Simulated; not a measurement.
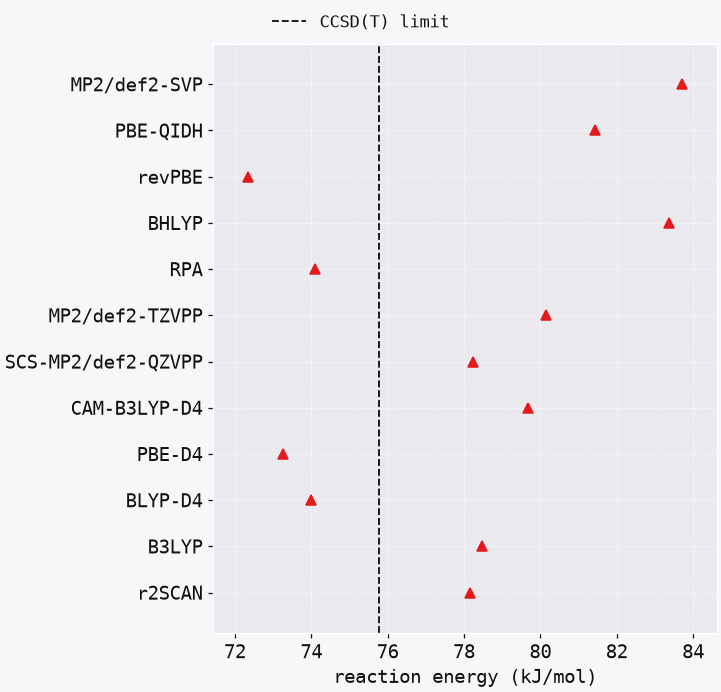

Electronic reaction energy of ZrHSeF₃ ([F][Zr]([F])([F])[SeH]) + CH₄BF (CBF) → CH₃F₃Zr ([CH3][Zr]([F])([F])[F]) + BH₂SeF (FB[SeH]) (SMILES in brackets) at several levels (functionals in def2-TZVPP unless a basis is named), isolated molecules at PBE0-D4 triple-zeta geometries, minima by their frequencies, no zero-point or thermal terms. The line is frozen-core CCSD(T) at the basis limit (MP2 extrapolated from triple and quadruple zeta, plus CCSD(T) less MP2 in a smaller set). PBE-QIDH and RPA hold a correlation term that converges slowly with the basis, so part of the distance to the limit is basis error. No dispersion term is added to PBE-QIDH, revPBE, BHLYP, B3LYP and r2SCAN. The distance of MP2/def2-SVP, MP2/def2-TZVPP and SCS-MP2/def2-QZVPP to the limit includes basis error. Core potentials past Kr.

What range do the values span, the line included?

From 72.3 kJ/mol (revPBE) to 83.7 kJ/mol (MP2/def2-SVP).

What do zero-point energy and temperature add?

Zero-point change −2.0 kJ/mol; at 298.15 K and 1 bar the CCSD(T) limit plus thermal terms gives an enthalpy of reaction of 72.3 and a free energy of 78.9 kJ/mol (harmonic PBE0-D4 modes, ideal gas).

Caveats: no scalar relativity up to krypton; outer-core shells are correlated without core-valence functions, which makes the correlated values less sure.
